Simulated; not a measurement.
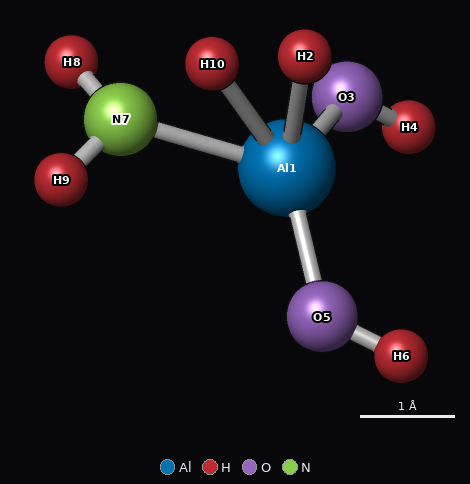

Fig. 1: The input geometry (ball-and-stick view, seen at a tilt; atoms are numbered from 1 in the order of the input). Sticks mark near contacts. Bond lengths as drawn: Al–H 1.83 to 1.84 Å, Al–N 1.89 Å, Al–O 1.72 Å, H–N 1.01 Å and H–O 0.94 Å.

**Molecular dynamics, with input and output: AlNH6O2 (part 1 of 3)**

- system: AlNH6O2
- method: RHF/cc-pVDZ

It belongs to a series of runs on one base structure; here: dynamics from the highest image of the converged band. Figures and captions count atoms from 1; the log counts them from 0 in places.

The input:
```yaml
crystal:
  periodic: [false, false, false]
  atoms:
    - { symbol: Al, position_ang: [0.019449, 0.320058, 0.032146] }
    - { symbol: H, position_ang: [-0.154545, -0.024248, 1.83116] }
    - { symbol: O, position_ang: [1.539063, -0.308492, -0.45505] }
    - { symbol: H, position_ang: [1.726605, -0.911168, -1.153264] }
    - { symbol: O, position_ang: [-1.485555, 0.036575, -0.743906] }
    - { symbol: H, position_ang: [-1.81931, -0.771188, -1.093895] }
    - { symbol: "N", position_ang: [0.103654, 2.024682, 0.852402] }
    - { symbol: H, position_ang: [0.974448, 2.527801, 0.910667] }
    - { symbol: H, position_ang: [-0.655478, 2.680398, 0.760546] }
    - { symbol: H, position_ang: [-0.063532, 0.971881, 1.73559] }
basis:
  gaussian: { orbitals: cc-pVDZ }
hamiltonian:
  xc: hf
md:
  timestep: 0.5
  n_steps: 200
  ensemble: nve
  temperature: 300.0
  initial_velocities: maxwell_boltzmann
  seed: 10903
```

Hardware: 1 thread of Arm Neoverse V2, 24 GiB of memory available, shared host.

Launched with:
```bash
dft run input.yaml --threads 1 --pin off --max-ram 2048MiB --backend cpu --events-out ev --progress --plain --runs-dir out
```

What the program printed:
```
Engine: dft, aarch64-unknown-linux-gnu
Functional definition: HF
  exchange = exact_x
  correlation = 0
950 factors; integrals over basis functions are off by at most 4.5e-4 eV
mean field evaluation 1: about -12230.2798 eV, gradient 5.4e1 eV
mean field evaluation 2: about -12230.3551 eV, gradient 5.4e1 eV
mean field evaluation 4: about -12235.8765 eV, gradient 2.7e0 eV
mean field evaluation 8: about -12235.9207 eV, gradient 2.2e-1 eV
mean field -12235.92090823 eV, -449.6617995723 hartree, gradient 1.9e-5 eV, S^2 0.000000; 0 other end points of the search recorded, 0 dependent functions left out
the calculation of the forces begins
reference -12235.92090823 eV, -449.6617995723 hartree; 21, 21 occupied and 69, 69 virtual orbitals, 950 factors
md step     0: t =     0.00 fs  T =   300.0 K  F+E_penalty+E_count = -12235.92090823 eV  E_kin = 0.310224 eV  conserved = -12235.61068423 eV  (34 SCF iters)
these checks for a lower state are left out or cut short: starts, cluster_reference, orbital_swaps, neighbouring_geometries, increment
950 factors; integrals over basis functions are off by at most 4.6e-4 eV
mean field evaluation 16: about -12235.9119 eV, gradient 8.1e-4 eV
mean field -12235.91191425 eV, -449.6614690497 hartree, gradient 6.2e-5 eV, S^2 0.000000; 0 other end points of the search recorded, 0 dependent functions left out
the calculation of the forces begins
reference -12235.91191425 eV, -449.6614690497 hartree; 21, 21 occupied and 69, 69 virtual orbitals, 950 factors
md step     1: t =     0.50 fs  T =   291.5 K  F+E_penalty+E_count = -12235.91191425 eV  E_kin = 0.301472 eV  conserved = -12235.61044209 eV  (34 SCF iters)
[... from here on the SCF iterations and repeated set-up lines of each step are left out, up to the last step ...]
md step     2: t =     1.00 fs  T =   270.7 K  F+E_penalty+E_count = -12235.88954409 eV  E_kin = 0.279970 eV  conserved = -12235.60957456 eV  (34 SCF iters)
md step     3: t =     1.50 fs  T =   250.1 K  F+E_penalty+E_count = -12235.86730498 eV  E_kin = 0.258654 eV  conserved = -12235.60865143 eV  (34 SCF iters)
md step     4: t =     2.00 fs  T =   242.4 K  F+E_penalty+E_count = -12235.85914059 eV  E_kin = 0.250710 eV  conserved = -12235.60843043 eV  (33 SCF iters)
md step     5: t =     2.50 fs  T =   250.7 K  F+E_penalty+E_count = -12235.86837858 eV  E_kin = 0.259295 eV  conserved = -12235.60908376 eV  (34 SCF iters)
md step     6: t =     3.00 fs  T =   266.2 K  F+E_penalty+E_count = -12235.88525148 eV  E_kin = 0.275245 eV  conserved = -12235.61000683 eV  (34 SCF iters)
md step     7: t =     3.50 fs  T =   275.7 K  F+E_penalty+E_count = -12235.89561481 eV  E_kin = 0.285131 eV  conserved = -12235.61048395 eV  (34 SCF iters)
md step     8: t =     4.00 fs  T =   272.1 K  F+E_penalty+E_count = -12235.89166486 eV  E_kin = 0.281378 eV  conserved = -12235.61028696 eV  (34 SCF iters)
md step     9: t =     4.50 fs  T =   257.4 K  F+E_penalty+E_count = -12235.87584401 eV  E_kin = 0.266198 eV  conserved = -12235.60964632 eV  (34 SCF iters)
md step    10: t =     5.00 fs  T =   240.6 K  F+E_penalty+E_count = -12235.85772872 eV  E_kin = 0.248795 eV  conserved = -12235.60893354 eV  (34 SCF iters)
md step    11: t =     5.50 fs  T =   232.0 K  F+E_penalty+E_count = -12235.84836011 eV  E_kin = 0.239912 eV  conserved = -12235.60844761 eV  (34 SCF iters)
md step    12: t =     6.00 fs  T =   238.9 K  F+E_penalty+E_count = -12235.85543029 eV  E_kin = 0.247070 eV  conserved = -12235.60836068 eV  (35 SCF iters)
md step    13: t =     6.50 fs  T =   262.8 K  F+E_penalty+E_count = -12235.88044913 eV  E_kin = 0.271725 eV  conserved = -12235.60872376 eV  (35 SCF iters)
md step    14: t =     7.00 fs  T =   298.4 K  F+E_penalty+E_count = -12235.91798993 eV  E_kin = 0.308534 eV  conserved = -12235.60945639 eV  (34 SCF iters)
md step    15: t =     7.50 fs  T =   335.5 K  F+E_penalty+E_count = -12235.95719782 eV  E_kin = 0.346886 eV  conserved = -12235.61031190 eV  (33 SCF iters)
md step    16: t =     8.00 fs  T =   362.7 K  F+E_penalty+E_count = -12235.98594399 eV  E_kin = 0.375062 eV  conserved = -12235.61088200 eV  (33 SCF iters)
md step    17: t =     8.50 fs  T =   373.7 K  F+E_penalty+E_count = -12235.99723284 eV  E_kin = 0.386476 eV  conserved = -12235.61075673 eV  (32 SCF iters)
md step    18: t =     9.00 fs  T =   372.6 K  F+E_penalty+E_count = -12235.99512242 eV  E_kin = 0.385259 eV  conserved = -12235.60986386 eV  (33 SCF iters)
md step    19: t =     9.50 fs  T =   373.7 K  F+E_penalty+E_count = -12235.99512472 eV  E_kin = 0.386417 eV  conserved = -12235.60870817 eV  (33 SCF iters)
md step    20: t =    10.00 fs  T =   394.5 K  F+E_penalty+E_count = -12236.01604020 eV  E_kin = 0.407932 eV  conserved = -12235.60810825 eV  (34 SCF iters)
md step    21: t =    10.50 fs  T =   443.8 K  F+E_penalty+E_count = -12236.06749514 eV  E_kin = 0.458942 eV  conserved = -12235.60855358 eV  (34 SCF iters)
md step    22: t =    11.00 fs  T =   515.4 K  F+E_penalty+E_count = -12236.14269936 eV  E_kin = 0.532914 eV  conserved = -12235.60978518 eV  (34 SCF iters)
md step    23: t =    11.50 fs  T =   591.4 K  F+E_penalty+E_count = -12236.22250378 eV  E_kin = 0.611515 eV  conserved = -12235.61098844 eV  (34 SCF iters)
md step    24: t =    12.00 fs  T =   654.0 K  F+E_penalty+E_count = -12236.28775475 eV  E_kin = 0.676306 eV  conserved = -12235.61144838 eV  (34 SCF iters)
md step    25: t =    12.50 fs  T =   695.6 K  F+E_penalty+E_count = -12236.33030916 eV  E_kin = 0.719270 eV  conserved = -12235.61103889 eV  (34 SCF iters)
md step    26: t =    13.00 fs  T =   720.7 K  F+E_penalty+E_count = -12236.35542264 eV  E_kin = 0.745287 eV  conserved = -12235.61013588 eV  (34 SCF iters)
md step    27: t =    13.50 fs  T =   741.8 K  F+E_penalty+E_count = -12236.37637620 eV  E_kin = 0.767131 eV  conserved = -12235.60924517 eV  (34 SCF iters)
md step    28: t =    14.00 fs  T =   771.6 K  F+E_penalty+E_count = -12236.40665912 eV  E_kin = 0.797902 eV  conserved = -12235.60875687 eV  (33 SCF iters)
md step    29: t =    14.50 fs  T =   817.0 K  F+E_penalty+E_count = -12236.45369655 eV  E_kin = 0.844825 eV  conserved = -12235.60887138 eV  (34 SCF iters)
md step    30: t =    15.00 fs  T =   876.2 K  F+E_penalty+E_count = -12236.51560743 eV  E_kin = 0.906026 eV  conserved = -12235.60958098 eV  (34 SCF iters)
md step    31: t =    15.50 fs  T =   938.8 K  F+E_penalty+E_count = -12236.58146639 eV  E_kin = 0.970831 eV  conserved = -12235.61063503 eV  (34 SCF iters)
md step    32: t =    16.00 fs  T =   990.2 K  F+E_penalty+E_count = -12236.63551361 eV  E_kin = 1.023976 eV  conserved = -12235.61153719 eV  (33 SCF iters)
md step    33: t =    16.50 fs  T =  1018.6 K  F+E_penalty+E_count = -12236.66504264 eV  E_kin = 1.053344 eV  conserved = -12235.61169877 eV  (33 SCF iters)
md step    34: t =    17.00 fs  T =  1023.6 K  F+E_penalty+E_count = -12236.66925274 eV  E_kin = 1.058439 eV  conserved = -12235.61081394 eV  (33 SCF iters)
md step    35: t =    17.50 fs  T =  1019.2 K  F+E_penalty+E_count = -12236.66320760 eV  E_kin = 1.053909 eV  conserved = -12235.60929824 eV  (34 SCF iters)
md step    36: t =    18.00 fs  T =  1027.3 K  F+E_penalty+E_count = -12236.67060875 eV  E_kin = 1.062269 eV  conserved = -12235.60834001 eV  (34 SCF iters)
md step    37: t =    18.50 fs  T =  1060.5 K  F+E_penalty+E_count = -12236.70567178 eV  E_kin = 1.096692 eV  conserved = -12235.60897943 eV  (34 SCF iters)
md step    38: t =    19.00 fs  T =  1109.9 K  F+E_penalty+E_count = -12236.75843986 eV  E_kin = 1.147706 eV  conserved = -12235.61073430 eV  (34 SCF iters)
md step    39: t =    19.50 fs  T =  1150.9 K  F+E_penalty+E_count = -12236.80211362 eV  E_kin = 1.190139 eV  conserved = -12235.61197415 eV  (34 SCF iters)
md step    40: t =    20.00 fs  T =  1165.2 K  F+E_penalty+E_count = -12236.81666923 eV  E_kin = 1.204871 eV  conserved = -12235.61179804 eV  (34 SCF iters)
md step    41: t =    20.50 fs  T =  1153.1 K  F+E_penalty+E_count = -12236.80299543 eV  E_kin = 1.192379 eV  conserved = -12235.61061620 eV  (37 SCF iters)
md step    42: t =    21.00 fs  T =  1130.2 K  F+E_penalty+E_count = -12236.77799575 eV  E_kin = 1.168696 eV  conserved = -12235.60929955 eV  (34 SCF iters)
md step    43: t =    21.50 fs  T =  1115.1 K  F+E_penalty+E_count = -12236.76162143 eV  E_kin = 1.153140 eV  conserved = -12235.60848107 eV  (34 SCF iters)
md step    44: t =    22.00 fs  T =  1120.0 K  F+E_penalty+E_count = -12236.76659590 eV  E_kin = 1.158159 eV  conserved = -12235.60843720 eV  (34 SCF iters)
md step    45: t =    22.50 fs  T =  1145.4 K  F+E_penalty+E_count = -12236.79359236 eV  E_kin = 1.184415 eV  conserved = -12235.60917715 eV  (34 SCF iters)
md step    46: t =    23.00 fs  T =  1180.4 K  F+E_penalty+E_count = -12236.83104295 eV  E_kin = 1.220585 eV  conserved = -12235.61045767 eV  (34 SCF iters)
md step    47: t =    23.50 fs  T =  1206.5 K  F+E_penalty+E_count = -12236.85937119 eV  E_kin = 1.247662 eV  conserved = -12235.61170954 eV  (34 SCF iters)
md step    48: t =    24.00 fs  T =  1207.2 K  F+E_penalty+E_count = -12236.86037013 eV  E_kin = 1.248293 eV  conserved = -12235.61207666 eV  (34 SCF iters)
md step    49: t =    24.50 fs  T =  1179.2 K  F+E_penalty+E_count = -12236.83032155 eV  E_kin = 1.219413 eV  conserved = -12235.61090882 eV  (34 SCF iters)
md step    50: t =    25.00 fs  T =  1141.1 K  F+E_penalty+E_count = -12236.78870198 eV  E_kin = 1.179982 eV  conserved = -12235.60871957 eV  (33 SCF iters)
md step    51: t =    25.50 fs  T =  1123.2 K  F+E_penalty+E_count = -12236.76892807 eV  E_kin = 1.161492 eV  conserved = -12235.60743605 eV  (34 SCF iters)
md step    52: t =    26.00 fs  T =  1142.4 K  F+E_penalty+E_count = -12236.78983737 eV  E_kin = 1.181336 eV  conserved = -12235.60850159 eV  (34 SCF iters)
md step    53: t =    26.50 fs  T =  1184.3 K  F+E_penalty+E_count = -12236.83554576 eV  E_kin = 1.224684 eV  conserved = -12235.61086225 eV  (34 SCF iters)
md step    54: t =    27.00 fs  T =  1216.6 K  F+E_penalty+E_count = -12236.87039101 eV  E_kin = 1.258095 eV  conserved = -12235.61229619 eV  (34 SCF iters)
md step    55: t =    27.50 fs  T =  1217.7 K  F+E_penalty+E_count = -12236.87111832 eV  E_kin = 1.259186 eV  conserved = -12235.61193236 eV  (34 SCF iters)
md step    56: t =    28.00 fs  T =  1190.2 K  F+E_penalty+E_count = -12236.84124750 eV  E_kin = 1.230796 eV  conserved = -12235.61045138 eV  (34 SCF iters)
md step    57: t =    28.50 fs  T =  1154.1 K  F+E_penalty+E_count = -12236.80231554 eV  E_kin = 1.193404 eV  conserved = -12235.60891201 eV  (34 SCF iters)
md step    58: t =    29.00 fs  T =  1131.3 K  F+E_penalty+E_count = -12236.77787324 eV  E_kin = 1.169850 eV  conserved = -12235.60802296 eV  (34 SCF iters)
md step    59: t =    29.50 fs  T =  1135.1 K  F+E_penalty+E_count = -12236.78188314 eV  E_kin = 1.173823 eV  conserved = -12235.60806020 eV  (34 SCF iters)
md step    60: t =    30.00 fs  T =  1165.1 K  F+E_penalty+E_count = -12236.81382492 eV  E_kin = 1.204837 eV  conserved = -12235.60898762 eV  (34 SCF iters)
md step    61: t =    30.50 fs  T =  1207.5 K  F+E_penalty+E_count = -12236.85918440 eV  E_kin = 1.248685 eV  conserved = -12235.61049898 eV  (34 SCF iters)
md step    62: t =    31.00 fs  T =  1240.6 K  F+E_penalty+E_count = -12236.89476544 eV  E_kin = 1.282832 eV  conserved = -12235.61193392 eV  (34 SCF iters)
md step    63: t =    31.50 fs  T =  1244.9 K  F+E_penalty+E_count = -12236.89962529 eV  E_kin = 1.287321 eV  conserved = -12235.61230446 eV  (36 SCF iters)
md step    64: t =    32.00 fs  T =  1217.7 K  F+E_penalty+E_count = -12236.87013672 eV  E_kin = 1.259226 eV  conserved = -12235.61091061 eV  (34 SCF iters)
md step    65: t =    32.50 fs  T =  1180.4 K  F+E_penalty+E_count = -12236.82911577 eV  E_kin = 1.220618 eV  conserved = -12235.60849742 eV  (34 SCF iters)
md step    66: t =    33.00 fs  T =  1166.1 K  F+E_penalty+E_count = -12236.81313122 eV  E_kin = 1.205859 eV  conserved = -12235.60727239 eV  (34 SCF iters)
md step    67: t =    33.50 fs  T =  1191.2 K  F+E_penalty+E_count = -12236.84033686 eV  E_kin = 1.231841 eV  conserved = -12235.60849545 eV  (34 SCF iters)
md step    68: t =    34.00 fs  T =  1239.6 K  F+E_penalty+E_count = -12236.89271144 eV  E_kin = 1.281872 eV  conserved = -12235.61083969 eV  (34 SCF iters)
md step    69: t =    34.50 fs  T =  1278.8 K  F+E_penalty+E_count = -12236.93460596 eV  E_kin = 1.322376 eV  conserved = -12235.61222968 eV  (34 SCF iters)
md step    70: t =    35.00 fs  T =  1287.5 K  F+E_penalty+E_count = -12236.94329389 eV  E_kin = 1.331339 eV  conserved = -12235.61195517 eV  (34 SCF iters)
md step    71: t =    35.50 fs  T =  1267.3 K  F+E_penalty+E_count = -12236.92111274 eV  E_kin = 1.310508 eV  conserved = -12235.61060491 eV  (34 SCF iters)
md step    72: t =    36.00 fs  T =  1236.5 K  F+E_penalty+E_count = -12236.88776504 eV  E_kin = 1.278660 eV  conserved = -12235.60910455 eV  (34 SCF iters)
md step    73: t =    36.50 fs  T =  1216.6 K  F+E_penalty+E_count = -12236.86618610 eV  E_kin = 1.258035 eV  conserved = -12235.60815147 eV  (34 SCF iters)
md step    74: t =    37.00 fs  T =  1221.5 K  F+E_penalty+E_count = -12236.87119553 eV  E_kin = 1.263091 eV  conserved = -12235.60810446 eV  (34 SCF iters)
md step    75: t =    37.50 fs  T =  1251.8 K  F+E_penalty+E_count = -12236.90347667 eV  E_kin = 1.294476 eV  conserved = -12235.60900092 eV  (34 SCF iters)
md step    76: t =    38.00 fs  T =  1294.4 K  F+E_penalty+E_count = -12236.94905485 eV  E_kin = 1.338539 eV  conserved = -12235.61051616 eV  (34 SCF iters)
md step    77: t =    38.50 fs  T =  1327.7 K  F+E_penalty+E_count = -12236.98487698 eV  E_kin = 1.372984 eV  conserved = -12235.61189317 eV  (34 SCF iters)
md step    78: t =    39.00 fs  T =  1333.4 K  F+E_penalty+E_count = -12236.99100471 eV  E_kin = 1.378880 eV  conserved = -12235.61212437 eV  (34 SCF iters)
md step    79: t =    39.50 fs  T =  1310.2 K  F+E_penalty+E_count = -12236.96563301 eV  E_kin = 1.354879 eV  conserved = -12235.61075423 eV  (34 SCF iters)
md step    80: t =    40.00 fs  T =  1278.2 K  F+E_penalty+E_count = -12236.93058132 eV  E_kin = 1.321775 eV  conserved = -12235.60880667 eV  (34 SCF iters)
md step    81: t =    40.50 fs  T =  1264.2 K  F+E_penalty+E_count = -12236.91535483 eV  E_kin = 1.307277 eV  conserved = -12235.60807822 eV  (33 SCF iters)
md step    82: t =    41.00 fs  T =  1278.6 K  F+E_penalty+E_count = -12236.93121221 eV  E_kin = 1.322161 eV  conserved = -12235.60905102 eV  (34 SCF iters)
md step    83: t =    41.50 fs  T =  1308.6 K  F+E_penalty+E_count = -12236.96376805 eV  E_kin = 1.353169 eV  conserved = -12235.61059946 eV  (33 SCF iters)
md step    84: t =    42.00 fs  T =  1332.0 K  F+E_penalty+E_count = -12236.98889167 eV  E_kin = 1.377372 eV  conserved = -12235.61151978 eV  (34 SCF iters)
md step    85: t =    42.50 fs  T =  1334.3 K  F+E_penalty+E_count = -12236.99119682 eV  E_kin = 1.379795 eV  conserved = -12235.61140209 eV  (37 SCF iters)
md step    86: t =    43.00 fs  T =  1315.8 K  F+E_penalty+E_count = -12236.97118480 eV  E_kin = 1.360659 eV  conserved = -12235.61052614 eV  (34 SCF iters)
md step    87: t =    43.50 fs  T =  1288.1 K  F+E_penalty+E_count = -12236.94150119 eV  E_kin = 1.332039 eV  conserved = -12235.60946233 eV  (34 SCF iters)
md step    88: t =    44.00 fs  T =  1266.3 K  F+E_penalty+E_count = -12236.91819435 eV  E_kin = 1.309456 eV  conserved = -12235.60873847 eV  (34 SCF iters)
md step    89: t =    44.50 fs  T =  1260.6 K  F+E_penalty+E_count = -12236.91229150 eV  E_kin = 1.303611 eV  conserved = -12235.60868037 eV  (34 SCF iters)
```

Cost: the run behind this (10 atoms in its input) took 4.3 min on one thread of Arm Neoverse V2. The machine was shared, so the time is rough. The program was a development build.
